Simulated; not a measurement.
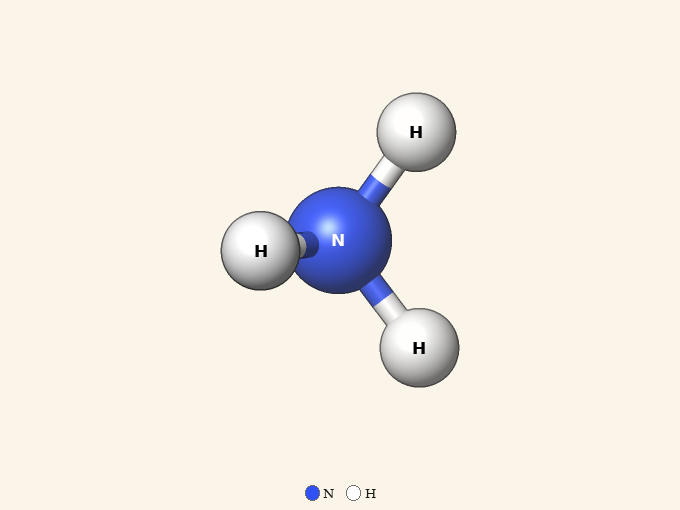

The picture comes from a calculation with the program.

A ball-and-stick model of a molecule.

Count the atoms of each element.

NH3, 4 atoms: 1 nitrogen and 3 hydrogen.

Count the bonded pairs by element.

3 N–H. Sticks follow a distance rule.

How many sets of symmetry-equivalent atoms are there?

2: 1 N, 3 H.

Give the symmetry (Schoenflies symbol).

C3v.

Timing: the PBE0-D4/def2-TZVP relaxation behind this (4 atoms in its input) took 0.75 s on 4 threads of Arm Neoverse V2. The host was shared, and the program was a development build.
